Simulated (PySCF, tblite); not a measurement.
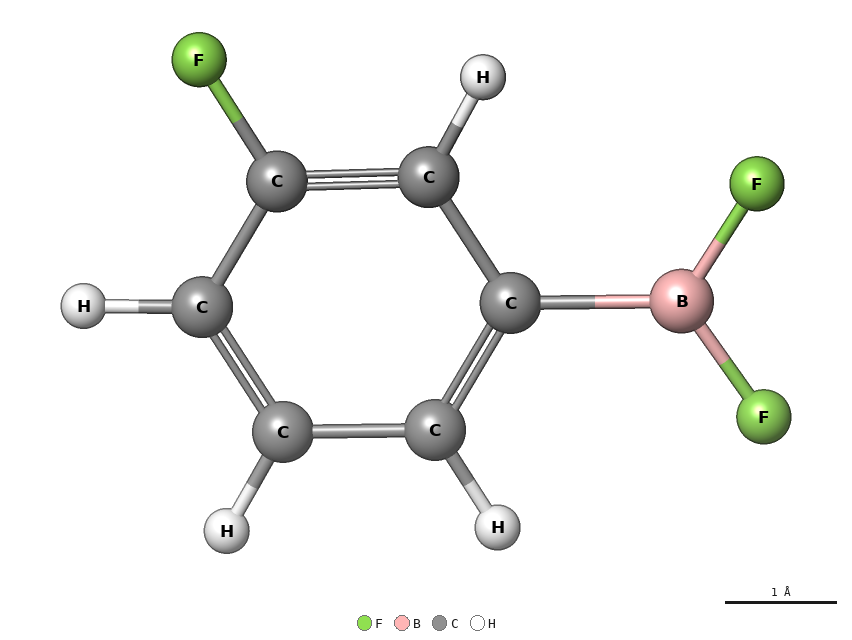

The picture shows a molecular structure as a ball-and-stick model.

Computed geometry: GFN2-xTB optimisation. A GFN2-xTB frequency run at this geometry shows a minimum.

**What is the molecular formula?**

C6H4BF3, 14 atoms: 6 carbon, 4 hydrogen, 1 boron and 3 fluorine.

**Give the symmetry (Schoenflies symbol).**

Cs.

**Count the bonded pairs by element.**

6 C–C, 4 C–H, 2 B–F, 1 C–B, 1 C–F.

More results for the same structure follow; atom numbers are the same in all pictures, views and colours differ.

### Geometry

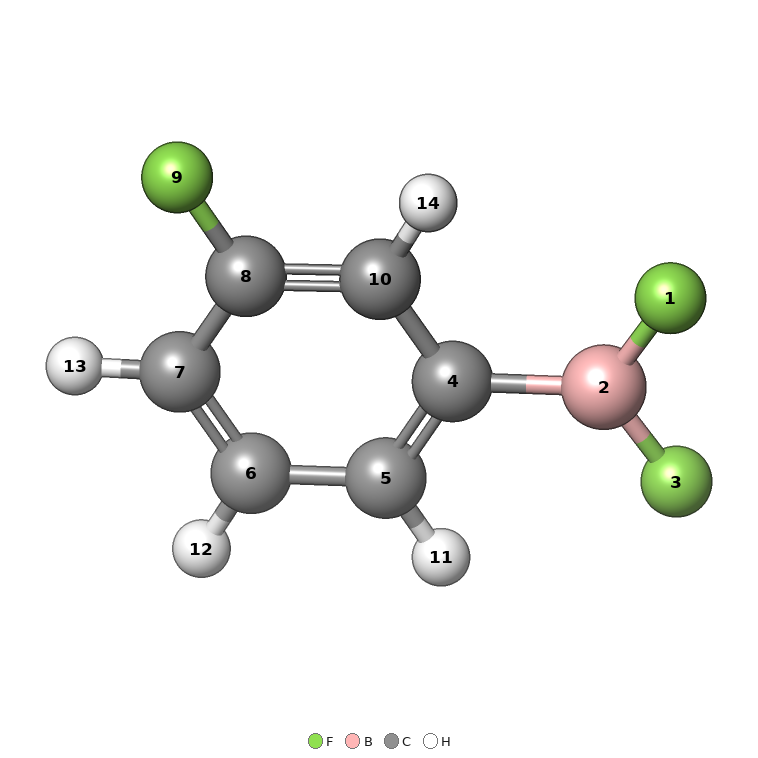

A GFN2-xTB frequency run at this geometry shows a minimum.

List the bonds and their lengths.

| bond | length (Å) | order |
| --- | --- | --- |
| F1–B2 | 1.319 | single |
| B2–F3 | 1.319 | single |
| B2–C4 | 1.556 | single |
| C4–C5 | 1.399 | aromatic |
| C4–C10 | 1.398 | aromatic |
| C5–C6 | 1.383 | aromatic |
| C5–H11 | 1.079 | single |
| C6–C7 | 1.385 | aromatic |
| C6–H12 | 1.079 | single |
| C7–C8 | 1.385 | aromatic |
| C7–H13 | 1.079 | single |
| C8–F9 | 1.347 | single |
| C8–C10 | 1.380 | aromatic |
| C10–H14 | 1.079 | single |

### NMR shielding

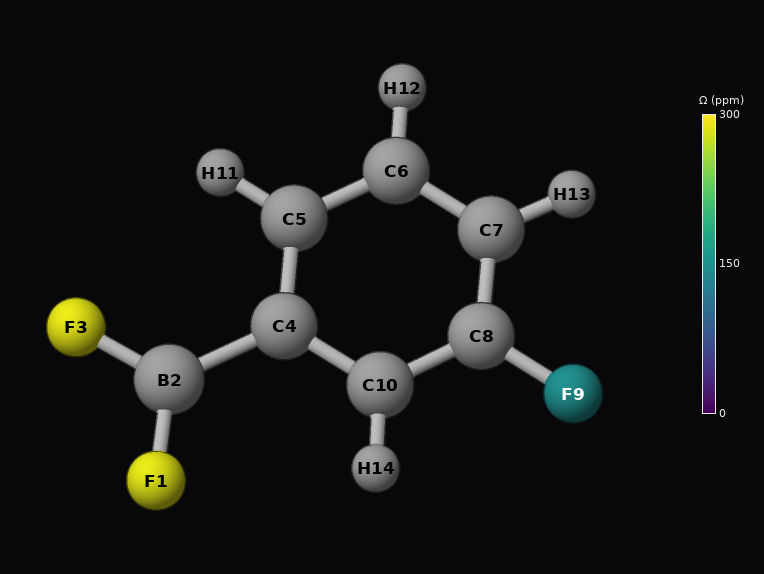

The F atoms are coloured by the span of their shielding tensor. A GFN2-xTB frequency run at this geometry shows a minimum. Level of theory: GIAO PBE0/pcSseg-1 NMR shielding, non-relativistic, gas phase (PySCF 2.14.0). Principal shieldings σ11 ≤ σ22 ≤ σ33, span Ω = σ33 − σ11, skew κ = 3(σiso − σ22)/Ω.

Give the shielding tensors of the F atoms.

```json
{"atom": "F1", "σ11": "97.8", "σ22": "306.1", "σ33": "384.5", "σiso": "262.8", "Ω": "286.7", "κ": "−0.45"}
{"atom": "F3", "σ11": "96.6", "σ22": "306.3", "σ33": "384.1", "σiso": "262.3", "Ω": "287.4", "κ": "−0.46"}
{"atom": "F9", "σ11": "206.2", "σ22": "298.0", "σ33": "353.2", "σiso": "285.8", "Ω": "147.0", "κ": "−0.25"}
```

Shieldings and span in ppm.

### Excitation

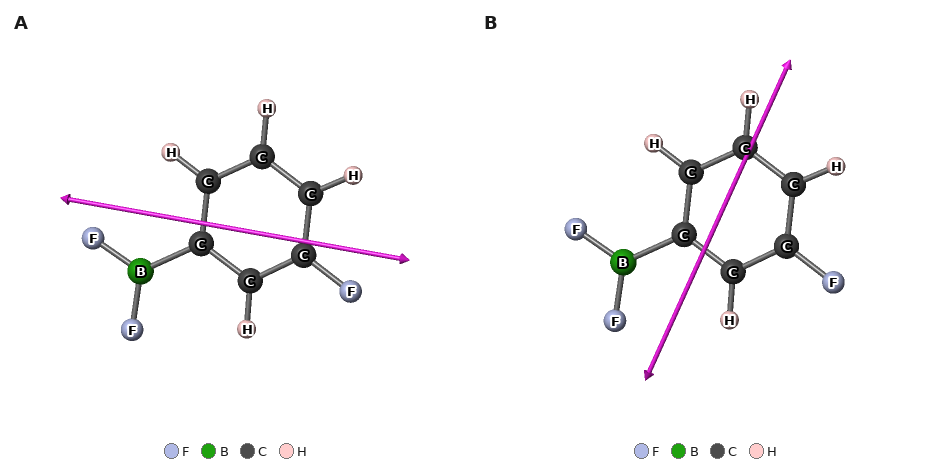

The double arrows show the directions of two transition dipoles from the ground state (lengths mean nothing). A GFN2-xTB frequency run at this geometry shows a minimum. Properties computed with TDDFT CAM-B3LYP/def2-SVPD, vertical, gas phase, core orbitals frozen in the response (PySCF 2.14.0).

**One belongs to singlet state 3 and one to singlet state 5. Which is which?**

A: state 3, 6.82 eV (182 nm), oscillator strength 0.52, mainly HOMO → LUMO+1 (weight 0.69).
B: state 5, 7.05 eV (176 nm), oscillator strength 0.46, mainly HOMO−1 → LUMO+1 (weight 0.78).

### Polarisability

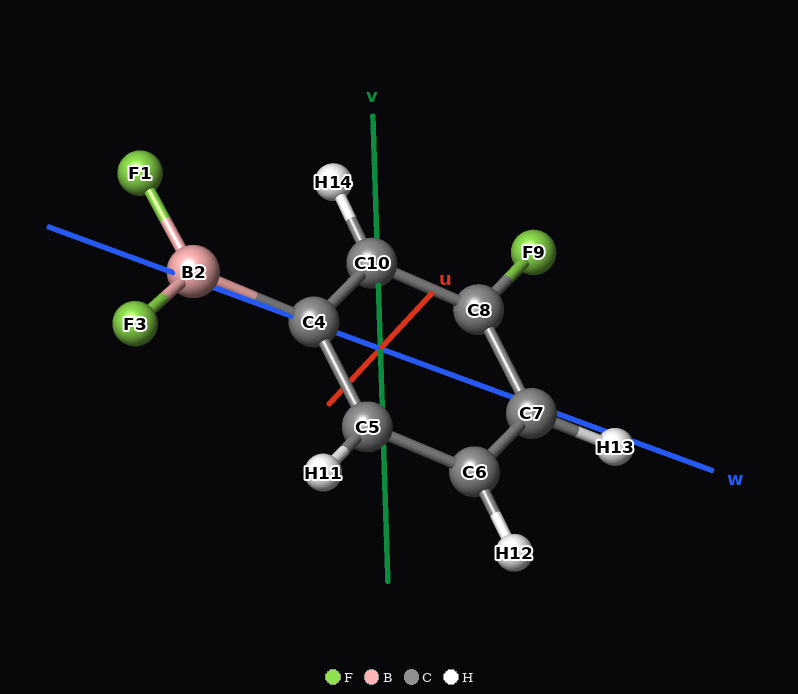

The lines u, v and w are the principal axes of the static dipole polarisability. A GFN2-xTB frequency run at this geometry shows a minimum. Method: CAM-B3LYP/def2-SVPD (PySCF 2.14.0).

**Along which axis is the molecule most polarisable, and along which least?**

Most along w (in the molecular plane, nearly parallel to the B2–C4 bond), least along u (normal to the molecular plane).

**Give the three principal values.**

u 48.4, v 88.4, w 103.2 bohr³; mean 80.0, anisotropy 49.0 bohr³.

The geometry is semi-empirical. Around B such bond lengths and angles can be off by a tenth of an ångström or more and by several degrees, and values that hang on the shape move with them.

Wall time of the runs with 14 atoms in the input: PBE0/pcSseg-1 NMR shielding in PySCF, 90 s; TDDFT CAM-B3LYP/def2-SVPD in PySCF, 2.6 min. They ran on one thread of Intel Xeon at 2.5 GHz. The hosts were shared, so the times are rough.
